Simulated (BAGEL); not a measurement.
# UHF/6-31G(d) (density fitting with qzvpp-jkfit, spherical functions) run of Si2H4ClO (SMILES O[Si]([SiH3])Cl)

What is the vertical doublet–quartet gap of Si2H4ClO at UHF/6-31G* (density fitting with qzvpp-jkfit, spherical functions)? 

The results are computed with BAGEL 1.2.2.

3 further runs of the same task are left out: 3 set aside as unsound or not needed. Runs told in other sessions of the task aren't counted.

## Step 1: The structure to begin with

The species is Si2H4ClO (8 atoms), meant as a doublet with charge 0. SMILES: `O[Si]([SiH3])Cl`. Geometry: relaxed at PBE0-D4/def2-TZVP. This is one conformer, not always the lowest.

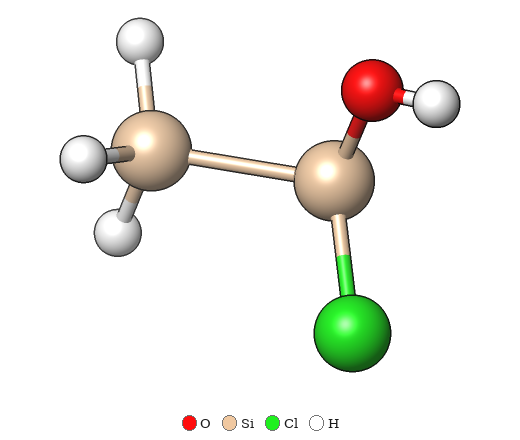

The structure, seen from a chosen angle (oxygen red, silicon light orange, chlorine green, hydrogen white).

## Step 2: A single-point energy at UHF/6-31G(d) (density fitting with qzvpp-jkfit, spherical functions)

input.json

```json
{ "bagel": [

{
  "title": "molecule",
  "basis": "6-31gs.json",
  "df_basis": "qzvpp-jkfit",
  "angstrom": true,
  "geometry": [
    { "atom": "O", "xyz": [   -0.248400,    0.296900,   -1.978500 ] },
    { "atom": "Si", "xyz": [   -0.430900,   -0.734900,   -0.709400 ] },
    { "atom": "Si", "xyz": [   -0.075200,    0.491500,    1.266600 ] },
    { "atom": "Cl", "xyz": [    0.993700,   -2.242200,   -0.847500 ] },
    { "atom": "H", "xyz": [   -0.083400,   -0.074900,   -2.848100 ] },
    { "atom": "H", "xyz": [   -1.107800,    1.556400,    1.353800 ] },
    { "atom": "H", "xyz": [    1.281600,    1.100500,    1.304000 ] },
    { "atom": "H", "xyz": [   -0.237400,   -0.450400,    2.403500 ] }
  ]
},
{
  "title": "uhf",
  "nopen": 1
},
{
  "title": "print",
  "file": "orbitals.molden",
  "orbitals": true
}

]}
```

The basis set 6-31G* is read from a file made from the Basis Set Exchange's data (not shown).

Launch:

```console
$ BAGEL_NUM_THREADS=1 BAGEL input.json > input.out
```

The log of the run:

```text
* using 1 threads per process

  ===============================================================
  ===============================================================

  *** Geometry ***

  { "atom" : "O", "xyz" : [     -0.469408,      0.561060,     -3.738823 ] },
  { "atom" : "Si", "xyz" : [     -0.814283,     -1.388760,     -1.340572 ] },
  { "atom" : "Si", "xyz" : [     -0.142107,      0.928800,      2.393527 ] },
  { "atom" : "Cl", "xyz" : [      1.877821,     -4.237144,     -1.601543 ] },
  { "atom" : "H", "xyz" : [     -0.157603,     -0.141540,     -5.382129 ] },
  { "atom" : "H", "xyz" : [     -2.093439,      2.941170,      2.558311 ] },
  { "atom" : "H", "xyz" : [      2.421873,      2.079644,      2.464203 ] },
  { "atom" : "H", "xyz" : [     -0.448621,     -0.851133,      4.541957 ] },

  Number of auxiliary basis functions:      533

  Since a DF basis is specified, we compute 2- and 3-index integrals:
    o Being stored without compression. Storage requirement is 0.025 GB

  Number of basis functions:       76
  Number of electrons      :       57

    * METHOD: MOLECULE                             0.27

  *** Open-shell HF ***

  === Nuclear Repulsion ===
   262.2864112936

      * DIIS with orbital gradients will be used.

  === UHF iteration (6-31gs.json) ===
      0      -1114.33813108          0.03801754           0.18
      1      -1114.47042489          0.02574940           0.18
      2      -1114.51614616          0.01712790           0.18
      3      -1114.54794047          0.00123125           0.18
      4      -1114.54892836          0.00049452           0.18
      5      -1114.54910889          0.00019930           0.17
      6      -1114.54917023          0.00006192           0.18
      7      -1114.54918105          0.00001975           0.18
      8      -1114.54918288          0.00000726           0.18
      9      -1114.54918317          0.00000283           0.18
     10      -1114.54918320          0.00000113           0.18
     11      -1114.54918320          0.00000043           0.18
     12      -1114.54918321          0.00000015           0.18
     13      -1114.54918321          0.00000006           0.18
     14      -1114.54918321          0.00000002           0.16
     15      -1114.54918321          0.00000001           0.18
     16      -1114.54918321          0.00000001           0.18
    * SCF iteration converged.

    * S^2 (UHF) is 0.7568

    * Permanent dipole moment:
           (    0.432696,    -0.209870,     0.239203) a.u.

    * METHOD: UHF                                  3.20

    * METHOD: PRINT                                0.01

  ===============================================================
```

Run time: 3.9 s. Hardware: 1 thread of Arm Neoverse V2, shared host; peak memory 0.12 GiB.

## Step 3: The quartet at the same level

input.json

```json
{ "bagel" : [

{
  "title" : "molecule",
  "basis" : "6-31gs.json",
  "df_basis" : "qzvpp-jkfit",
  "angstrom" : true,
  "geometry" : [
    { "atom" : "O", "xyz" : [      -0.248400,       0.296900,      -1.978500 ] },
    { "atom" : "Si", "xyz" : [      -0.430900,      -0.734900,      -0.709400 ] },
    { "atom" : "Si", "xyz" : [      -0.075200,       0.491500,       1.266600 ] },
    { "atom" : "Cl", "xyz" : [       0.993700,      -2.242200,      -0.847500 ] },
    { "atom" : "H", "xyz" : [      -0.083400,      -0.074900,      -2.848100 ] },
    { "atom" : "H", "xyz" : [      -1.107800,       1.556400,       1.353800 ] },
    { "atom" : "H", "xyz" : [       1.281600,       1.100500,       1.304000 ] },
    { "atom" : "H", "xyz" : [      -0.237400,      -0.450400,       2.403500 ] }
  ]
},

{ "title" : "uhf", "nopen" : 3 },

{ "title" : "print", "file" : "orbitals.molden", "orbitals" : true }

]}
```

The basis set 6-31G* is read from a file made from the Basis Set Exchange's data (not shown).

Launch:

```console
$ BAGEL_NUM_THREADS=1 BAGEL input.json > input.out
```

The log of the run:

```text
* using 1 threads per process

  ===============================================================
  ===============================================================

  *** Geometry ***

  { "atom" : "O", "xyz" : [     -0.469408,      0.561060,     -3.738823 ] },
  { "atom" : "Si", "xyz" : [     -0.814283,     -1.388760,     -1.340572 ] },
  { "atom" : "Si", "xyz" : [     -0.142107,      0.928800,      2.393527 ] },
  { "atom" : "Cl", "xyz" : [      1.877821,     -4.237144,     -1.601543 ] },
  { "atom" : "H", "xyz" : [     -0.157603,     -0.141540,     -5.382129 ] },
  { "atom" : "H", "xyz" : [     -2.093439,      2.941170,      2.558311 ] },
  { "atom" : "H", "xyz" : [      2.421873,      2.079644,      2.464203 ] },
  { "atom" : "H", "xyz" : [     -0.448621,     -0.851133,      4.541957 ] },

  Number of auxiliary basis functions:      533

  Since a DF basis is specified, we compute 2- and 3-index integrals:
    o Being stored without compression. Storage requirement is 0.025 GB

  Number of basis functions:       76
  Number of electrons      :       57

    * METHOD: MOLECULE                             0.28

  *** Open-shell HF ***

  === Nuclear Repulsion ===
   262.2864112936

      * DIIS with orbital gradients will be used.

  === UHF iteration (6-31gs.json) ===
      0      -1113.99087004          0.03891271           0.17
      1      -1114.12285659          0.03437118           0.17
      2      -1114.20181209          0.02429513           0.16
      3      -1114.27549118          0.00215099           0.16
      4      -1114.28091205          0.00138578           0.17
      5      -1114.28344128          0.00081918           0.17
      6      -1114.28590010          0.00059726           0.19
      7      -1114.28802800          0.00052807           0.19
      8      -1114.28948708          0.00047893           0.19
      9      -1114.29210284          0.00041052           0.19
[... 23 lines of this table left out ...]
     33      -1114.29602326          0.00000002           0.19
     34      -1114.29602326          0.00000002           0.19
     35      -1114.29602326          0.00000001           0.19
     36      -1114.29602326          0.00000001           0.18
    * SCF iteration converged.

    * S^2 (UHF) is 3.7621

    * Permanent dipole moment:
           (    0.071425,    -0.343608,    -0.296043) a.u.

    * METHOD: UHF                                  6.96

    * METHOD: PRINT                                0.01

  ===============================================================
```

Run time: 7.5 s. Hardware: 1 thread of Arm Neoverse V2, shared host; peak memory 0.12 GiB.

## Step 4: Results

At UHF/6-31G* (density fitting with qzvpp-jkfit, spherical functions):

| quantity | value |
| --- | --- |
| doublet: total energy | -1114.54918 Eh |
| doublet: dipole moment | 1.37 D |
| doublet: ⟨S²⟩ | 0.757 |
| quartet: total energy | -1114.29602 Eh |
| quartet: dipole moment | 1.17 D |
| quartet: ⟨S²⟩ | 3.762 |
| vertical energy of the quartet above the doublet | 6.889 eV |

**Reading.** At this shape the quartet lies 6.89 eV (159 kcal/mol) above the doublet.
